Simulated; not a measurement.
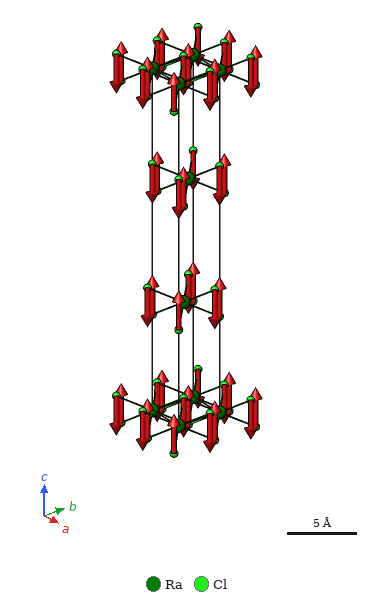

A relaxation of crystalline RaCl2 (built on the CdCl2 type). The starting structure is drawn; red arrows show the displacements (the part carried along by the change of the cell is left out), 100 times their true length.

A ball-and-stick model of the conventional cell (3 times the calculation's cell), seen slightly off an axis. Lengths and directions refer to the drawn axes.

Case: volume × 1.020.

All numbers below come from DFT PBEsol, scalar-relativistic, plane waves, PAW. (plane-wave cutoff 600 eV; k-point mesh 6 × 6 × 6; occupations gaussian; smearing width 0.05 eV; no spin polarisation; cell relaxed at fixed volume; force threshold 0.01 eV/Å; at most 40 steps)

Q: Atoms of which element are displaced furthest, and by how much?

A: Chlorine: up to 0.030 Å, against 0.000 Å for radium.

Q: What did the optimiser do to the structure, and how much energy did it gain?

A: The largest moves relative to the cell, 0.030 Å, are those of Cl atoms. Ra stays in place. The drawn cell changes at constant volume: a = b 4.922 → 4.907 Å (−0.3 %), c 25.645 → 25.804 Å (+0.6 %). Some distances before and after: Cl–Ra 3.148 → 3.131 Å. The space group stays R-3m (No. 166). Over 2 accepted moves (3 points after the start) the energy falls by 0.9 meV per atom. Largest force component: 0.066 eV/Å at the start, 0.0053 eV/Å at the end. Pressure: −0.30 GPa at the start and −0.04 GPa at the end. At 1 point the geometry stayed and the basis and grid were re-selected for the new cell (energy shift of less than 0.05 meV per atom at most each time).

A run of the PBEsol fixed-volume relaxation behind this (3 atoms in its input) took 15 s of wall time on 4 threads of Arm Neoverse V1, with a peak memory of 0.94 GiB. Command: `dft run input.yaml --threads 4 --pin off --max-ram 4096MiB --backend cpu --events-out ev --progress --plain --runs-dir out`. The host was shared with other jobs. The program was a development build.
